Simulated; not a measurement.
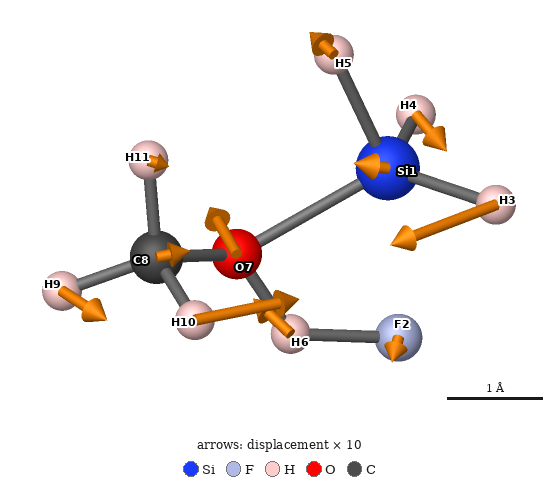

This is a saddle-point search of CH7FOSi. The starting structure is drawn; orange arrows show the displacements, magnified 10 times. The two geometries are superimposed by the best rigid fit.

A ball-and-stick model, seen at a tilt.

The reaction that was planned forms Si1–O7, F2–H6 and breaks Si1–F2, H6–O7 (atoms numbered from 1 in input order).

These are results of RKS PBE0-D4/def2-TZVP, not measurements.

Input
```yaml
crystal:
  periodic: [false, false, false]
  atoms:
    - {symbol: Si, position_ang: [-0.376422, 1.092814, -0.706500]}
    - {symbol: F, position_ang: [-1.400501, -0.339575, -1.547301]}
    - {symbol: H, position_ang: [0.476983, 1.113723, -1.928499]}
    - {symbol: H, position_ang: [-1.615011, 1.913620, -0.686062]}
    - {symbol: H, position_ang: [0.512822, 1.809939, 0.294128]}
    - {symbol: H, position_ang: [-0.930063, -0.862939, -0.522618]}
    - {symbol: O, position_ang: [-0.372085, -0.421499, 0.333981]}
    - {symbol: C, position_ang: [0.714514, -0.974095, 1.045088]}
    - {symbol: H, position_ang: [0.330399, -1.673690, 1.800864]}
    - {symbol: H, position_ang: [1.407092, -1.501582, 0.369852]}
    - {symbol: H, position_ang: [1.252472, -0.156815, 1.547169]}
basis:
  gaussian: {orbitals: def2-TZVP}
hamiltonian: {xc: pbe0, dispersion: d4}
saddle:
  f_tol: 0.01
  max_steps: 50
  order_check: false
  mode_guess:
    - [0.2046, 0.0492, 0.2851]
    - [-0.1066, -0.4627, 0.0913]
    - [-0.0698, -0.0801, 0.0750]
    - [0.0466, -0.1516, 0.0296]
    - [0.1307, 0.1814, 0.0904]
    - [-0.3428, 0.2011, -0.5840]
    - [0.0792, 0.1156, -0.0323]
    - [0.0132, 0.0777, -0.0012]
    - [-0.0301, 0.0537, -0.0284]
    - [0.0013, 0.0154, 0.0210]
    - [0.0737, 0.0003, 0.0537]
```

> Atoms of which element are displaced furthest, and by how much?

Hydrogen: up to 0.14 Å, against 0.08 Å for oxygen.

> What happened in the run?

The atom that moves furthest after the best rigid fit is H3 (0.14 Å). By element the largest moves are H 0.14 Å, O 0.08 Å, Si 0.04 Å, C 0.04 Å, F 0.03 Å. Near-neighbour distances that change, for instance: Si1–O7 1.837 → 1.803 Å, Si1–F2 1.951 → 1.983 Å, F2–H6 1.243 → 1.261 Å, H6–O7 1.114 → 1.102 Å. Bond angles that change, for instance: H6–O7–C8 128.2° → 123.7°, Si1–O7–C8 127.6° → 123.7°. The search converged after 16 steps with a largest force component of 0.0031 eV/Å and a curvature of −5.72 eV/Å² along the mode that it followed.

Run time: the run behind this (11 atoms in its input) needed 81 s of wall time on 4 threads (processor not recorded). The program was a development build.
